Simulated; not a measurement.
# Settings and their price: generalised stacking fault on (111) (glide set) of a GaP-AlP solid solution (72 atoms)

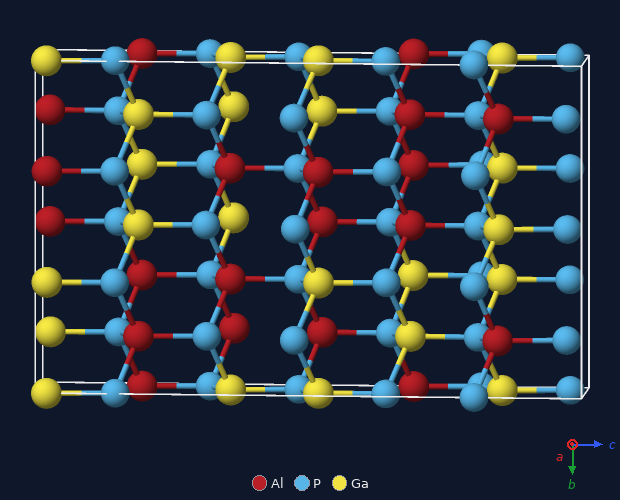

The cell (aluminium red, phosphorus blue, gallium yellow). Some periodic images of atoms are drawn too.

The cell holds 72 atoms: 18 Al, 36 P and 18 Ga. Cell: a = 6.683 Å, b = 11.576 Å, c = 19.305 Å, α = 90.0°, β = 81.7°, γ = 90.0°. It derives from GaP and AlP. Zinc-blende GaP lattice (a = 5.4569 Å, the value set for the mixture), cell with z along [111], 1 x 3 x 2 periods; the third cell vector is tilted by 0.417 of 1/2[11-2] and lengthened by 0.2 Å, so the cell holds one fault (glide set); displaced by a Gaussian of 0.01 Å; 18 of 36 Ga sites given to Al at random (lattice constant by Vegard's rule between GaP and AlP).

Geometry: as built.

Reference run: Kohn-Sham DFT, PBE, PAW (set soft_2), plane waves, cutoff 420 eV, k-mesh 2×1×1, gaussian smearing of 0.025 eV.

- r.m.s. force component: 1.849 eV/Å
- pressure: 4.14 GPa
- gap (highest filled to lowest empty level): 0.7892 eV
- SCF cycles: 9
- time: 60 s on 4 threads of Arm Neoverse V1, shared host

**Question.** The same geometry is run again with each of these changes. How far do the results move, and how long does each run take?
- support functions medium
- support functions low
- support functions high
- support functions medium, spacing 0.411 Å (grid laid 0.402 Å)
- support functions medium, spacing 0.343 Å (grid laid 0.322 Å)
- support functions medium, spacing 0.297 Å (grid laid 0.278 Å)
- support functions medium, spacing 0.263 Å (grid laid 0.241 Å)
- support functions medium, spacing 0.206 Å (grid laid 0.201 Å)
- support functions medium, spacing 0.183 Å (grid laid 0.179 Å)

Each row is set against the plane-wave reference (Kohn-Sham DFT, PBE, PAW (set soft_2), plane waves; r.m.s. force component 1.85 eV/Å). Energies are set beside the reference only for runs with its functional, potentials and electron count. Times are for 4 threads of Arm Neoverse V1, shared host. The reference's time includes the DOS, ELF, the stress and grids, which some other runs skip.

```
                                                          run  Δ force, r.m.s. (meV/Å)  share of r.m.s. force (%)  Δ energy (meV/atom)  Δ gap (eV)  cycles     time  host memory (GiB)
                                                    reference                        -                          -                    -           -       9     60 s                4.5
                                     support functions medium                    0.358                     0.0194               -0.861      6.0e-4      14     98 s                2.8
                                        support functions low                    0.401                     0.0217               -0.861      5.0e-4      12     93 s                2.8
                                       support functions high                    0.157                     0.0085               -0.863      1.0e-4      16  5.7 min                5.0
support functions medium, spacing 0.411 Å (grid laid 0.402 Å)                      410                       22.2                 1040      -0.016      12     51 s                1.8
support functions medium, spacing 0.343 Å (grid laid 0.322 Å)                     7.20                      0.390                 2.07      0.0019      13     60 s                2.0
support functions medium, spacing 0.297 Å (grid laid 0.278 Å)                     2.49                      0.135               -0.926      0.0014      12     72 s                2.2
support functions medium, spacing 0.263 Å (grid laid 0.241 Å)                    0.395                     0.0213                -0.92      7.0e-4      13     98 s                2.7
support functions medium, spacing 0.206 Å (grid laid 0.201 Å)                    0.336                     0.0182               -0.880      9.0e-4      14  2.5 min                3.2
support functions medium, spacing 0.183 Å (grid laid 0.179 Å)                    0.374                     0.0202               -0.880      7.0e-4      13  3.7 min                4.4
```

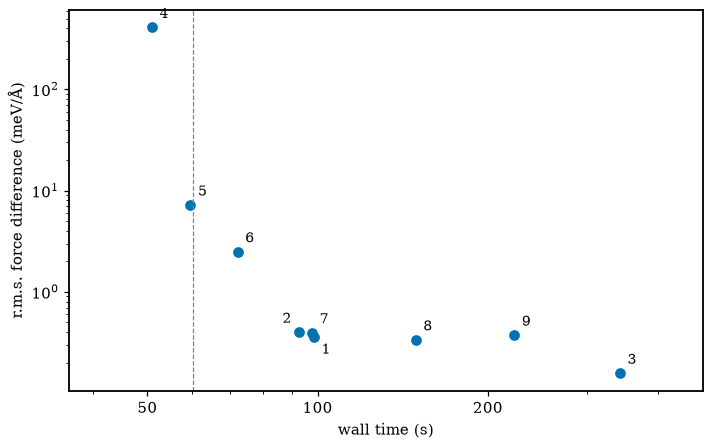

Force difference from the reference against wall time; the dashed line marks the reference's time. Points: 1 support functions medium; 2 support functions low; 3 support functions high; 4 support functions medium, spacing 0.411 Å (grid laid 0.402 Å); 5 support functions medium, spacing 0.343 Å (grid laid 0.322 Å); 6 support functions medium, spacing 0.297 Å (grid laid 0.278 Å); 7 support functions medium, spacing 0.263 Å (grid laid 0.241 Å); 8 support functions medium, spacing 0.206 Å (grid laid 0.201 Å); 9 support functions medium, spacing 0.183 Å (grid laid 0.179 Å).

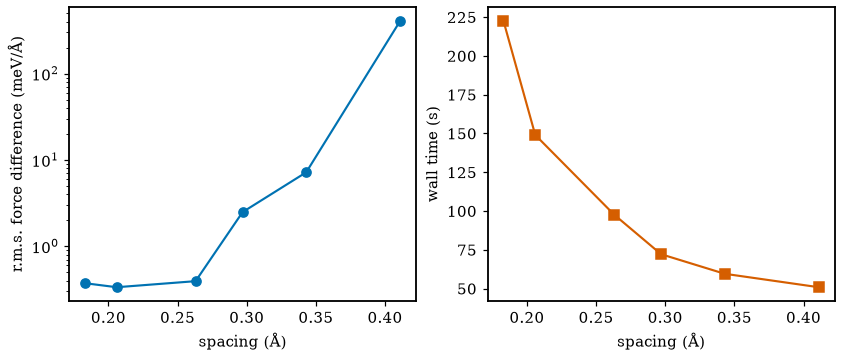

Force difference and time against the spacing.

Among numerical settings the force difference runs from 0.16 meV/Å (support functions high) to 410 meV/Å (support functions medium, spacing 0.411 Å (grid laid 0.402 Å)). At 72 atoms the fastest of the runs at a preset level, support functions low, takes roughly 1.5 times the time of plane waves (whose run also made extra analyses, so the like-for-like ratio is larger), in 12 SCF cycles against 9. Differences between support functions and plane waves include what basis error the plane-wave run still has. As the typed spacing goes from 0.183 to 0.411 Å, the force difference goes from 0.37 to 410 meV/Å (not steadily; the least is 0.34 at 0.206 Å), and the time from 3.7 min to 51 s. 

[Logs are printed without paths, hosts, clocks, repeated set-up lines and the standing remarks that a program may print on its own settings, such as how far it seeks lower states.]

[Hosts, paths, dates, database ids (printed as entryN), source tags and the programs' standing remarks are cut or masked in the printed files.]
